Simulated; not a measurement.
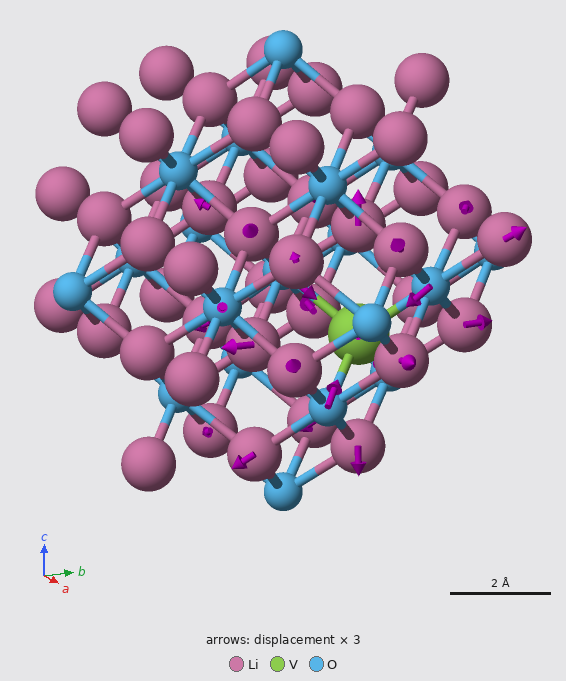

A relaxation of a defect cell of composition Li63VO32 (cell charge +4). The starting structure is drawn; purple arrows show the displacements, 3 times their true length.

The picture is a ball-and-stick view of the atoms within 5.0 Å of the atom that moves most (axes of the cell of the calculation (origin shifted)), seen slightly off an axis.

These are results of an electronic-structure code, DFT, PBEsol, PAW, plane waves, not measurements. (plane-wave cutoff 420 eV; k-point mesh 1 × 1 × 1; mesh shifted by (0.25, 0.25, 0.25); no spin polarisation; atoms relaxed in a fixed cell; force threshold 0.03 eV/Å; at most 80 steps)

Question: Describe the change and its energy.

Answer: Over 5 geometry steps the energy falls by 6.396 eV per cell of the calculation. The largest force component goes from 2.6 to 0.015 eV/Å. The largest move is that of an O atom, 0.31 Å along [1 1 −1]. Largest moves by element: O 0.31 Å, Li 0.27 Å, V 0.06 Å. The cell stays as it was. Among the contacts that change: Li–O 1.973 → 2.397 Å, O–V 2.052 → 1.719 Å, Li–O 1.950 → 2.243 Å, Li–Li 2.351 → 2.061 Å. Among the angles between lasting bonds that change: O–Li–O 112.6° → 85.2°, O–Li–O 111.2° → 85.2°, O–Li–O 108.0° → 121.4°. Cost: 54 s on 7 threads of Arm Neoverse-V2, peak memory 1.7 GiB.

Limits of the set-up: the cell is charged, on a uniform background, and energies carry no finite-size correction.
